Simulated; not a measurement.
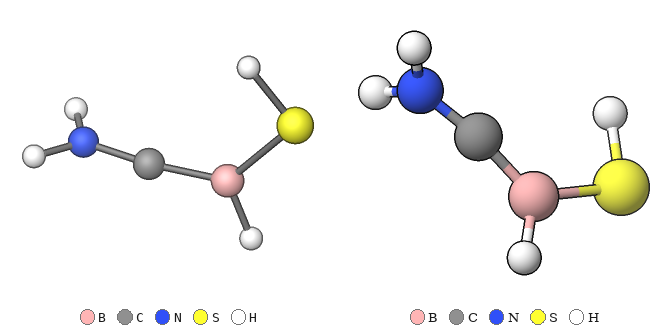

Two views of one molecule.

The computed structure is the end point of a PBE0-D4/def2-TZVP optimisation. No frequency run is at hand to confirm it as a minimum.

Description:

Formula CH4BNS. Coordination, clear cases only: 1 B trigonal planar; 1 N trigonal planar; 1 S bent.

More results for the same structure follow; atom numbers are the same in all pictures, views and colours differ.

### Geometry

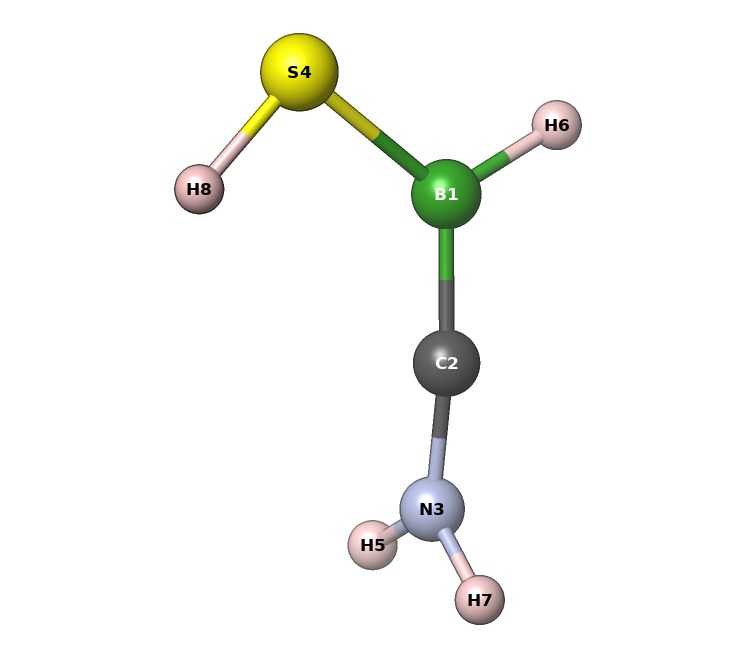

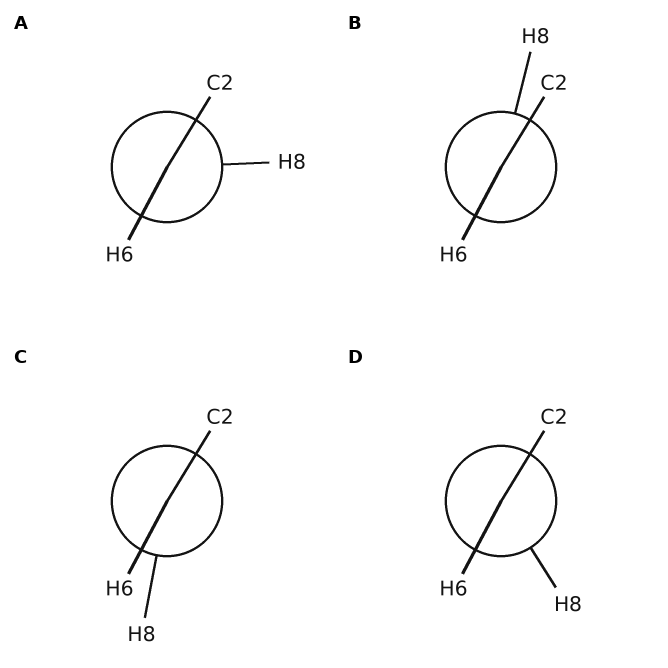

Distant atoms are faded towards the background colour. Bonds that would overlap in a projection are set slightly apart. No frequency run is at hand to confirm it as a minimum.

Which Newman projection shows the view along B1–S4, with B1 in front?

Answer. B. The torsion angle C2–B1–S4–H8 is −4°, synperiplanar (eclipsed).

### Electronic properties

No frequency run is at hand to confirm it as a minimum. Properties computed with RKS PBE0-D4/def2-TZVPP.

What does the calculation give?

- HOMO energy (Kohn–Sham orbital): −5.75 eV
- LUMO energy (Kohn–Sham orbital): −1.01 eV
- HOMO–LUMO gap: 4.74 eV
- dispersion correction: −11.2 kJ/mol

### Charges

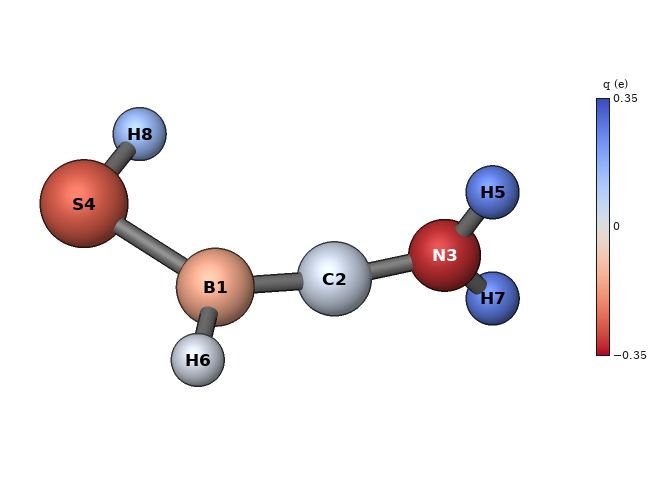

Atoms are coloured by their Mulliken charges. No frequency run is at hand to confirm it as a minimum. Level of theory: RKS PBE0-D4/def2-TZVP.

List the Mulliken charges.

```
atom  value (e)
  B1      −0.14
  C2       0.04
  N3      −0.32
  S4      −0.26
  H5       0.26
  H6       0.03
  H7       0.26
  H8       0.14
```

### Dipole moment

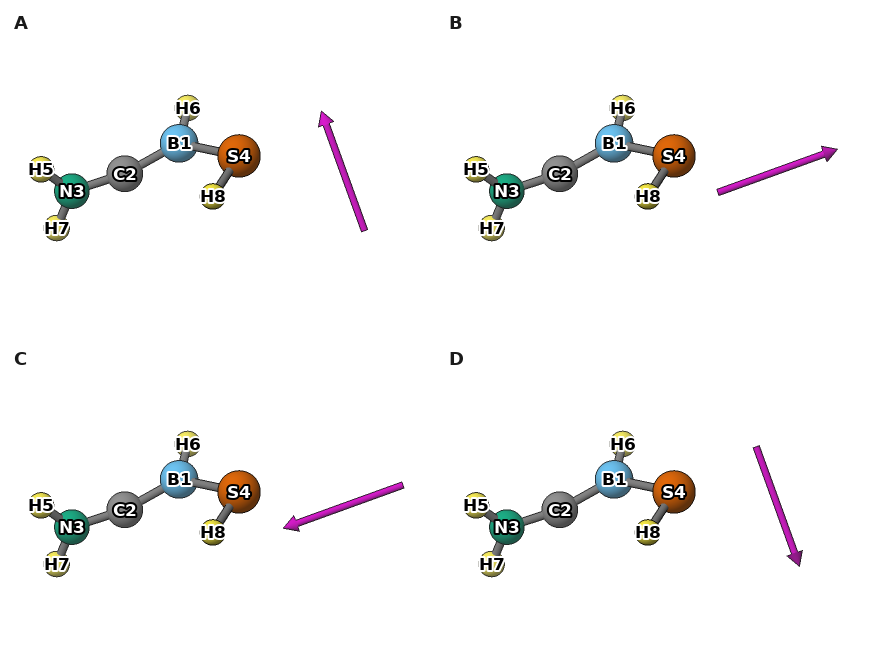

The same molecule four times, each with an arrow. No frequency run is at hand to confirm it as a minimum. Level of theory: RKS PBE0-D4/def2-TZVP.

Which arrow points along the dipole moment, from the negative to the positive end?

Answer. C. The dipole moment is 5.24 D; it points from the side of S4 to the side of H5, H7 (the outermost atoms at the two ends).

Mulliken values depend strongly on the basis set and can even reverse the polarity of a bond.

Wall-clock times with 8 atoms in the input: PBE0-D4/def2-TZVPP, 2.4 s; PBE0-D4/def2-TZVP, 34 s. They ran on 2 threads of Arm Neoverse V2. Launch command: `dft run in.yaml --threads 2 --pin off --events-out ev --progress --plain --max-ram 4352MiB`. Each time covers all that its run computed. The hosts were shared, and the program was a development build.
